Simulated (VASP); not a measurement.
## SrO: structure and properties in VASP

Aim: relax SrO, then compute properties on the relaxed cell. The steps: full relaxation (PBE), second relaxation, single point with fields (PBE), band structure (PBE), density of states (PBE), independent-particle dielectric function (PBE), bands along the symmetry lines (PBE + SOC), band structure (HSE06), bands along the symmetry lines (TB-mBJ) and total energy, forces and stress (PBE), changed input. The start is a cell from a database of measured crystal structures.

Main program and level: VASP 6.6.1; PBE; plane waves and PAW (Sr_sv, O), in the first sound run; inputs show where later runs differ.

## (1) Set-up

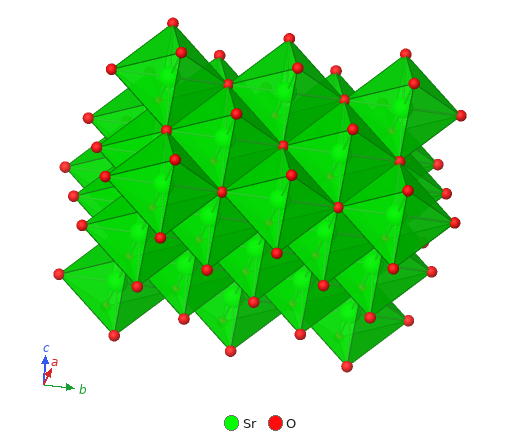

Start, viewed from a free direction; strontium green, oxygen red. 2×2×1 cells are drawn. This picture shows the conventional cell, with its axes. Some periodic images of atoms are drawn too.

## (2) Full relaxation (PBE)

Properties are meant for the cell that this level of theory prefers, so cell and atoms are relaxed first (ISIF = 3) until forces and stress are small; EDIFFG sets the threshold. PBE, the usual starting point, adds the gradient of the density.

Contents of INCAR:

```
SYSTEM = SrO
PREC = Accurate
ENCUT = 520
EDIFF = 1E-06
NELM = 100
ISMEAR = 0
SIGMA = 0.05
LREAL = .FALSE.
ALGO = Normal
GGA = PE
NBANDS = 14
LORBIT = 11
LWAVE = .FALSE.
LCHARG = .FALSE.
KPAR = 2
IBRION = 2
NSW = 60
ISIF = 3
EDIFFG = -0.01
```

Contents of POSCAR:

```
SrO
1.0
    0.0000000000      2.5806600000      2.5806600000
    2.5806600000      0.0000000000      2.5806600000
    2.5806600000      2.5806600000      0.0000000000
Sr O
1 1
Direct
    0.0000000000      0.0000000000      0.0000000000
    0.5000000000      0.5000000000      0.5000000000
```

Contents of KPOINTS:

```
Automatic mesh
0
Gamma
8 8 8
0 0 0
```

Potentials, in the order of the species: Sr_sv and O (PBE family, release 64).

The run is started by

```bash
> mpirun -np 2 vasp_std
```

Log:

```text
[banner, memory and clock lines left out]
running    2 mpi-ranks, on    1 nodes
 distrk:  each k-point on    1 cores,    2 groups
 distr:  one band on    1 cores,    1 groups

 POSCAR found type information on POSCAR SrO
 POSCAR found :  2 types and       2 ions
 LDA part: xc-table for (Slater+PW92), standard interpolation
 POSCAR, INCAR and KPOINTS ok, starting setup
 FFT: planning ... GRIDC
 FFT: planning ... GRID_SOFT
 FFT: planning ... GRID
 WAVECAR not read
 entering main loop
       N       E                     dE             d eps       ncg     rms          rms(c)
DAV:   1     0.685517733169E+02    0.68552E+02   -0.85618E+03   812   0.111E+03
DAV:   2    -0.111558131901E+02   -0.79708E+02   -0.72675E+02  1106   0.229E+02
DAV:   3    -0.141909792043E+02   -0.30352E+01   -0.30223E+01  1032   0.407E+01
DAV:   4    -0.142478544862E+02   -0.56875E-01   -0.56868E-01  1000   0.540E+00
DAV:   5    -0.142494309555E+02   -0.15765E-02   -0.15764E-02  1096   0.613E-01    0.161E+01
DAV:   6    -0.121905571153E+02    0.20589E+01   -0.73066E+00   842   0.208E+01    0.192E+01
DAV:   7    -0.120567459360E+02    0.13381E+00   -0.37443E-01   950   0.532E+00    0.111E+01
DAV:   8    -0.120459854600E+02    0.10760E-01   -0.12283E-01   950   0.364E+00    0.577E-01
DAV:   9    -0.120477587341E+02   -0.17733E-02   -0.64607E-03  1182   0.535E-01    0.242E-01
DAV:  10    -0.120482050890E+02   -0.44635E-03   -0.44878E-04   860   0.218E-01    0.120E-01
DAV:  11    -0.120483711698E+02   -0.16608E-03   -0.17403E-04   860   0.102E-01    0.386E-02
DAV:  12    -0.120483878133E+02   -0.16644E-04   -0.30442E-05   872   0.429E-02    0.416E-02
DAV:  13    -0.120483883249E+02   -0.51156E-06   -0.24625E-06   908   0.140E-02
   1 F= -.12048388E+02 E0= -.12048388E+02  d E =-.120484E+02
 curvature:   0.00 expect dE= 0.000E+00 dE for cont linesearch  0.000E+00
 trial: gam= 0.00000 g(F)=  0.798E-64 g(S)=  0.173E-01 ort = 0.000E+00 (trialstep = 0.100E+01)
 search vector abs. value=  0.173E-01
 bond charge predicted
       N       E                     dE             d eps       ncg     rms          rms(c)
DAV:   1    -0.121895288960E+02   -0.14114E+00   -0.27431E+00  1004   0.139E+01    0.324E+00
DAV:   2    -0.120804479516E+02    0.10908E+00   -0.40875E-01   974   0.525E+00    0.104E+00
DAV:   3    -0.120561644740E+02    0.24283E-01   -0.40528E-02  1224   0.212E+00    0.112E+00
DAV:   4    -0.120519080602E+02    0.42564E-02   -0.20636E-02  1296   0.966E-01    0.840E-01
DAV:   5    -0.120530944533E+02   -0.11864E-02   -0.17794E-03  1284   0.280E-01    0.341E-01
DAV:   6    -0.120535519239E+02   -0.45747E-03   -0.14297E-03  1322   0.211E-01    0.359E-02
DAV:   7    -0.120535532487E+02   -0.13248E-05   -0.14294E-05   842   0.355E-02    0.103E-02
DAV:   8    -0.120535527348E+02    0.51387E-06   -0.80514E-07   714   0.834E-03
   2 F= -.12053553E+02 E0= -.12053553E+02  d E =-.516441E-02
 trial-energy change:   -0.005164  1 .order   -0.005340   -0.017265    0.006584
 step:   0.7149(harm=  0.7239)  dis= 0.00000  next Energy=   -12.054495 (dE=-0.611E-02)
 bond charge predicted
       N       E                     dE             d eps       ncg     rms          rms(c)
DAV:   1    -0.120656540872E+02   -0.12101E-01   -0.22496E-01  1024   0.400E+00    0.999E-01
DAV:   2    -0.120566198366E+02    0.90343E-02   -0.32351E-02   944   0.148E+00    0.298E-01
DAV:   3    -0.120546591497E+02    0.19607E-02   -0.32814E-03  1220   0.598E-01    0.245E-01
DAV:   4    -0.120543227852E+02    0.33636E-03   -0.20236E-03  1272   0.300E-01    0.191E-01
DAV:   5    -0.120544393113E+02   -0.11653E-03   -0.89373E-05  1278   0.795E-02    0.540E-02
DAV:   6    -0.120544755084E+02   -0.36197E-04   -0.98431E-05  1362   0.615E-02    0.141E-02
DAV:   7    -0.120544774311E+02   -0.19227E-05   -0.17389E-06   882   0.134E-02    0.408E-03
DAV:   8    -0.120544772313E+02    0.19984E-06   -0.12602E-07   430   0.339E-03
   3 F= -.12054477E+02 E0= -.12054477E+02  d E =-.608891E-02
 curvature:  -0.36 expect dE=-0.734E-07 dE for cont linesearch -0.734E-07
 trial: gam=-0.00342 g(F)=  0.193E-61 g(S)=  0.203E-06 ort = 0.592E-04 (trialstep = 0.943E+00)
 search vector abs. value=  0.102E-09
 reached required accuracy - stopping structural energy minimisation
```

Run time: 19 s. Hardware: 2 MPI ranks of AMD EPYC 7R43, shared host; peak memory 0.26 GiB; 36 s of CPU time.

The logs omit lines about the potential files and the build; timing stands in the text.

From OUTCAR (step 2):

```text
ion  position               nearest neighbor table
   1  0.000  0.000  0.000-   2 2.58   2 2.58   2 2.58   2 2.58   2 2.58   2 2.58
   2  0.500  0.500  0.500-   1 2.58   1 2.58   1 2.58   1 2.58   1 2.58   1 2.58

  LATTYP: Found a face centered cubic cell.
 ALAT       =     5.1613200000

 Subroutine GETGRP returns: Found 48 space group operations
 (whereof 48 operations were pure point group operations)

The static configuration has the point symmetry O_h .

 Found     29 irreducible k-points:

   k-points           NKPTS =     29   k-points in BZ     NKDIM =     29   number of bands    NBANDS=     14

   dimension x,y,z NGX =    28 NGY =   28 NGZ =   28
   dimension x,y,z NGXF=    56 NGYF=   56 NGZF=   56

   ENCUT  =  520.0 eV  38.22 Ry    6.18 a.u.   6.79  6.79  6.79*2*pi/ulx,y,z

   NELECT =      16.0000    total number of electrons

 k-points in reciprocal lattice and weights: Automatic mesh
   0.00000000  0.00000000  0.00000000       0.002
   0.12500000  0.00000000  0.00000000       0.016
   0.25000000  0.00000000  0.00000000       0.016
   0.37500000  0.00000000  0.00000000       0.016
   0.50000000  0.00000000  0.00000000       0.008
   0.12500000  0.12500000  0.00000000       0.012
   0.25000000  0.12500000  0.00000000       0.047
   0.37500000  0.12500000  0.00000000       0.047
   0.50000000  0.12500000  0.00000000       0.047
[...]
-0.37500000  0.50000000  0.12500000       0.023
  -0.25000000  0.50000000  0.25000000       0.012

 average (electrostatic) potential at core
       1 -36.8229       2 -70.9194

 E-fermi :   1.7805

 k-point     1 :       0.0000    0.0000    0.0000
  band No.  band energies     occupation
    ...
      4     -12.6977      2.00000
      5     -12.6977      2.00000
      6       1.4951      2.00000
      7       1.4951      2.00000
      8       1.4951      2.00000
      9       5.2230      0.00000
     10       7.6235      0.00000
     11       7.6235      0.00000
     12       7.6235      0.00000
     13       9.7105      0.00000
    ...

 k-point     2 :       0.1250    0.0000    0.0000
  band No.  band energies     occupation
    ...
      4     -12.7090      2.00000
      5     -12.3661      2.00000
      6       1.0518      2.00000
      7       1.3110      2.00000
      8       1.3110      2.00000
      9       5.9080      0.00000
     10       7.4764      0.00000
     11       7.9166      0.00000
     12       7.9166      0.00000
     13      10.0935      0.00000
    ...

 k-point     3 :       0.2500    0.0000    0.0000
  band No.  band energies     occupation
    ...
      4     -12.7358      2.00000
      5     -11.9206      2.00000
      6       0.2528      2.00000
      7       0.9118      2.00000
      8       0.9118      2.00000
      9       7.3104      0.00000
     10       7.5026      0.00000
     11       8.7102      0.00000
     12       8.7102      0.00000
     13      11.0550      0.00000
    ...

  Total        0.0016751      0.0016751      0.0016751      0.0000000     -0.0000000     -0.0000000
  in kB        0.0761359      0.0761359      0.0761359      0.0000000     -0.0000000     -0.0000000
  external PRESSURE =       0.0761359 kB  Pullay stress =       0.0000000 kB

  energy-cutoff  :      520.00
  volume of cell :       35.25
      direct lattice vectors                 reciprocal lattice vectors
    -0.000000000  2.602396850  2.602396850    -0.192130574  0.192130574  0.192130574
     2.602396850  0.000000000  2.602396850     0.192130574 -0.192130574  0.192130574
     2.602396850  2.602396850  0.000000000     0.192130574  0.192130574 -0.192130574

 POSITION                                       TOTAL-FORCE (eV/Angst)
 -----------------------------------------------------------------------------------
      0.00000      0.00000      0.00000        -0.000000      0.000000     -0.000000
      2.60240      2.60240      2.60240         0.000000     -0.000000      0.000000
 -----------------------------------------------------------------------------------
    total drift:                                0.000000      0.000000      0.000000

  FREE ENERGIE OF THE ION-ELECTRON SYSTEM (eV)
  ---------------------------------------------------
  free  energy   TOTEN  =       -12.0544772313 eV

  energy  without entropy=      -12.0544772313  energy(sigma->0) =      -12.05447723

 reached required accuracy - stopping structural energy minimisation

 total charge
# of ion       s       p       d       tot
------------------------------------------
    1        2.015   5.806   0.242   8.063
    2        1.552   3.409   0.000   4.961
--------------------------------------------------
tot          3.567   9.216   0.242  13.025

[... 3 further parts left out ...]
```

CONTCAR:

```
SrO
   1.00000000000000
    -0.0000000000000000    2.6023968496232870    2.6023968496232870
     2.6023968496232870    0.0000000000000000    2.6023968496232870
     2.6023968496232870    2.6023968496232870    0.0000000000000000
  Sr              O
     1     1
Direct
     0.0000000000000000    0.0000000000000000    0.0000000000000000
     0.5000000000000000    0.5000000000000000    0.5000000000000000
```

The gap is read on the k-mesh alone, so it is an upper bound where the band edges lie off the mesh. The run keeps the 48 symmetry operations of its start, so it cannot find a distortion of lower symmetry.

Relaxation path:

| step | energy less that of the first step (eV) | largest force (eV/Å) | pressure (GPa) | volume (Å³) |
| --- | --- | --- | --- | --- |
| 1 | 0.0000 | 0.0000 | 2.28 | 34.37 |
| 2 | -0.0052 | 0.0000 | -0.84 | 35.60 |
| 3 | -0.0061 | 0.0000 | 0.01 | 35.25 |

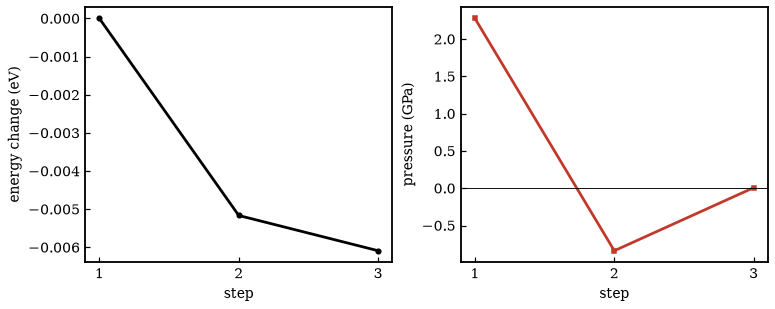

Energy and pressure along the relaxation.

| conventional cell, symmetrised | before | after | change |
| --- | --- | --- | --- |
| a (Å) | 5.161 | 5.205 | +0.8 % |
| b (Å) | 5.161 | 5.205 | +0.8 % |
| c (Å) | 5.161 | 5.205 | +0.8 % |
| volume (Å³/atom) | 17.19 | 17.62 | +2.5 % |

Final coordinates:

```cif
data_structure
_symmetry_space_group_name_H-M 'P 1'
_symmetry_Int_Tables_number 1
_cell_length_a 3.6803
_cell_length_b 3.6803
_cell_length_c 3.6803
_cell_angle_alpha 60.000
_cell_angle_beta 60.000
_cell_angle_gamma 60.000
_cell_volume 35.25
loop_
_atom_site_label
_atom_site_type_symbol
_atom_site_fract_x
_atom_site_fract_y
_atom_site_fract_z
_atom_site_occupancy
Sr1 Sr 0.00000 0.00000 0.00000 1
O2 O 0.50000 0.50000 0.50000 1
```

This step gave:

| Quantity | Value |
| --- | --- |
| electrons | 16 |
| bands | 14 |
| irreducible k-points | 29 |
| symmetry operations | 48 |
| free energy (TOTEN) | -12.05 eV |
| Fermi energy | 1.780 eV |
| pressure | 0.007614 GPa |
| metallic | no |
| valence top at k | 0, 0, 0 |
| conduction bottom at k | 0.5, 0.5, 0 |
| least direct gap at k | 0.5, 0.5, 0 |
| SCF cycles over all ionic steps | 29 |
| gap on the k-mesh | 3.283 eV |
| least direct gap on the k-mesh | 3.394 eV |

It ends with forces that vanish by symmetry and a pressure of 0.01 GPa. The volume lies +2.5 % from that of the database's start.

## (3) Second relaxation

The basis stayed that of the start cell while the cell moved. A rerun from the cell reached resets it; the error of the finite cutoff stays. The mesh changes with the cell too.

INCAR is that of step 2.

Contents of POSCAR:

```
SrO
1.0
    0.0000000000      2.6023968496      2.6023968496
    2.6023968496      0.0000000000      2.6023968496
    2.6023968496      2.6023968496      0.0000000000
Sr O
1 1
Direct
    0.0000000000      0.0000000000      0.0000000000
    0.5000000000      0.5000000000      0.5000000000
```

Contents of KPOINTS:

```
Automatic mesh
0
Gamma
7 7 7
0 0 0
```

The run is started by

```bash
> mpirun -np 2 vasp_std
```

Log:

```text
[... set-up lines as in an earlier step ...]
 entering main loop
       N       E                     dE             d eps       ncg     rms          rms(c)
DAV:   1     0.677713936788E+02    0.67771E+02   -0.83335E+03   568   0.110E+03
DAV:   2    -0.110605982734E+02   -0.78832E+02   -0.71721E+02   776   0.230E+02
DAV:   3    -0.141808149587E+02   -0.31202E+01   -0.30933E+01   690   0.397E+01
DAV:   4    -0.142526298079E+02   -0.71815E-01   -0.71805E-01   778   0.588E+00
DAV:   5    -0.142539013699E+02   -0.12716E-02   -0.12716E-02   686   0.570E-01    0.154E+01
DAV:   6    -0.122034242626E+02    0.20505E+01   -0.73620E+00   578   0.206E+01    0.184E+01
DAV:   7    -0.120636000445E+02    0.13982E+00   -0.40763E-01   690   0.539E+00    0.105E+01
DAV:   8    -0.120528050628E+02    0.10795E-01   -0.13002E-01   626   0.373E+00    0.509E-01
DAV:   9    -0.120544654644E+02   -0.16604E-02   -0.66333E-03   838   0.550E-01    0.246E-01
DAV:  10    -0.120549100194E+02   -0.44455E-03   -0.47222E-04   590   0.228E-01    0.128E-01
DAV:  11    -0.120550836766E+02   -0.17366E-03   -0.18916E-04   644   0.107E-01    0.402E-02
DAV:  12    -0.120551013776E+02   -0.17701E-04   -0.31281E-05   578   0.439E-02    0.403E-02
DAV:  13    -0.120551015245E+02   -0.14692E-06   -0.28775E-06   614   0.153E-02
   1 F= -.12055102E+02 E0= -.12055102E+02  d E =-.120551E+02
 curvature:   0.00 expect dE= 0.000E+00 dE for cont linesearch  0.000E+00
 trial: gam= 0.00000 g(F)=  0.169E-61 g(S)=  0.121E-05 ort = 0.000E+00 (trialstep = 0.100E+01)
 search vector abs. value=  0.121E-05
 reached required accuracy - stopping structural energy minimisation
```

It took 6.4 s on 2 MPI ranks; peak memory 0.24 GiB.

Parts of OUTCAR (step 3):

```text
  LATTYP: Found a face centered cubic cell.
 ALAT       =     5.2047936992

The static configuration has the point symmetry O_h .

 Found     20 irreducible k-points:

   k-points           NKPTS =     20   k-points in BZ     NKDIM =     20   number of bands    NBANDS=     14

   ENCUT  =  520.0 eV  38.22 Ry    6.18 a.u.   6.84  6.84  6.84*2*pi/ulx,y,z

   NELECT =      16.0000    total number of electrons

 E-fermi :   1.8134

 k-point     1 :       0.0000    0.0000    0.0000
  band No.  band energies     occupation
    ...
      4     -12.6978      2.00000
      5     -12.6978      2.00000
      6       1.4951      2.00000
      7       1.4951      2.00000
      8       1.4951      2.00000
      9       5.2229      0.00000
     10       7.6235      0.00000
     11       7.6235      0.00000
     12       7.6235      0.00000
     13       9.7104      0.00000
    ...

 k-point     2 :       0.1429    0.0000    0.0000
  band No.  band energies     occupation
    ...
      4     -12.7122      2.00000
      5     -12.2980      2.00000
      6       0.9421      2.00000
      7       1.2607      2.00000
      8       1.2607      2.00000
      9       6.0900      0.00000
     10       7.4507      0.00000
     11       8.0037      0.00000
     12       8.0037      0.00000
     13      10.2033      0.00000
    ...

  Total        0.0040850      0.0040850      0.0040850      0.0000000      0.0000000      0.0000000
  in kB        0.1856759      0.1856759      0.1856759      0.0000000      0.0000000      0.0000000
  external PRESSURE =       0.1856759 kB  Pullay stress =       0.0000000 kB

  energy-cutoff  :      520.00
  volume of cell :       35.25
      direct lattice vectors                 reciprocal lattice vectors
     0.000000000  2.602396850  2.602396850    -0.192130574  0.192130574  0.192130574
     2.602396850  0.000000000  2.602396850     0.192130574 -0.192130574  0.192130574
     2.602396850  2.602396850  0.000000000     0.192130574  0.192130574 -0.192130574

 POSITION                                       TOTAL-FORCE (eV/Angst)
 -----------------------------------------------------------------------------------
      0.00000      0.00000      0.00000         0.000000      0.000000      0.000000
      2.60240      2.60240      2.60240         0.000000      0.000000     -0.000000
 -----------------------------------------------------------------------------------
    total drift:                                0.000000      0.000000      0.000000

  FREE ENERGIE OF THE ION-ELECTRON SYSTEM (eV)
  ---------------------------------------------------
  free  energy   TOTEN  =       -12.0551015245 eV

  energy  without entropy=      -12.0551015245  energy(sigma->0) =      -12.05510152

 total charge
# of ion       s       p       d       tot
------------------------------------------
    1        2.015   5.807   0.242   8.063
    2        1.551   3.409   0.000   4.960
--------------------------------------------------
tot          3.566   9.216   0.242  13.024

[... 3 parts as in an earlier step ...]

[... 7 further parts left out ...]
```

Little changed from the start: no atom moved by 0.005 Å and no cell edge by 0.1 %.

Numbers from this step:

- irreducible k-points: 20
- free energy (TOTEN): -12.06 eV
- Fermi energy: 1.813 eV
- pressure: 0.01857 GPa
- conduction bottom at k: 0.4286, 0.4286, 0
- least direct gap at k: 0.4286, 0.4286, 0
- SCF cycles over all ionic steps: 13
- gap on the k-mesh: 3.375 eV
- least direct gap on the k-mesh: 3.496 eV

It ends with forces that vanish by symmetry and a pressure of 0.02 GPa. The volume moved by under 0.01 %: the run met its threshold at the first step.

(Continued in part 2 of 4.)

[Lines on the potential files, build, host, timing and source positions are cut from VASP's logs without a mark.]

[Logs are printed without paths, hosts, clocks, repeated set-up lines and the standing remarks that a program may print on its own settings, such as how far it seeks lower states.]

[Hosts, paths, dates, database ids (printed as entryN), source tags and the programs' standing remarks are cut or masked in the printed files.]

[A measured line is paired with the nearest computed mode of its activity, which favours agreement.]

[In band tables of VASP the shares of atoms and orbitals are scaled to a sum of 1 inside the atoms' spheres.]
